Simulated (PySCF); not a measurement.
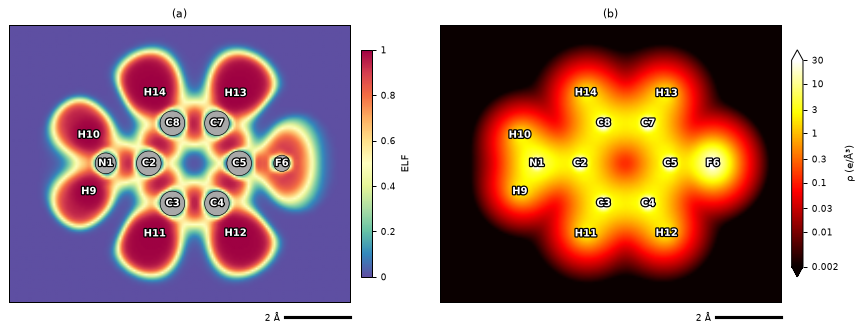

*C6H6FN (SMILES [NH2+]c1ccc(F)cc1) (charge +1, doublet). (a) electron localisation function; (b) total electron density on the molecular plane. Grey discs cover the atomic cores in the ELF map.*

Geometry: GFN2-xTB.

The calculation used PySCF 2.14.0, density-fitted response routines, UKS B3LYP, pcH-1 on C F H N, non-relativistic, mean-field spin-orbit, GIAO.

Input

```
{"job": {"kind": "epr", "basis": "pcH-1"}, "charge": 1, "multiplicity": 2}
N      2.256699    -0.078782    -0.167184
C      0.935249    -0.033152    -0.070478
C      0.251752     1.221400    -0.082171
C     -1.109788     1.267820     0.018907
C     -1.828939     0.064246     0.135563
F     -3.135254     0.110024     0.234419
C     -1.186376    -1.187366     0.147767
C      0.175081    -1.237147     0.046438
H      2.804547     0.767977    -0.250604
H      2.752125    -0.961098    -0.163120
H      0.824453     2.132314    -0.172269
H     -1.648497     2.203267     0.011251
H     -1.781553    -2.083549     0.237099
H      0.689822    -2.186426     0.052216
```

Launched as:

```sh
OMP_NUM_THREADS=1 python probes_run.py task.json out
```

Q: Describe what can be read from this map.

A: The section cuts through N, C, F and H sites.
C–F (1.31 Å): the density is about 2.5 e/Å³ at the midpoint; the ELF peaks at about 0.85 between the atoms: a polar covalent bond.
C–N (1.33 Å): the density is about 2.5 e/Å³ at the midpoint; the ELF peaks at about 0.95 between the atoms, as expected for a covalent bond.
C–C (1.37 Å): ρ is about 2.2 e/Å³ halfway; the ELF peaks at about 0.95 between the atoms, as expected for a covalent bond.
N–H (1.01 Å): ρ is about 3 e/Å³ halfway; the ELF climbs to about 1 towards the hydrogen, as it does in any bond to H; a covalent bond by its length.
C–C (1.41 Å): ρ at the midpoint is about 2.1 e/Å³; the ELF peaks at about 0.95 between the atoms: a covalent bond.
The ELF also peaks beside F6, away from the bonds: non-bonding electrons, paired or unpaired.

Cost: the PySCF run behind this (14 atoms in its input) took 55 s on one thread of Arm Neoverse V1, with a peak memory of 0.96 GiB. The host was shared with other jobs.
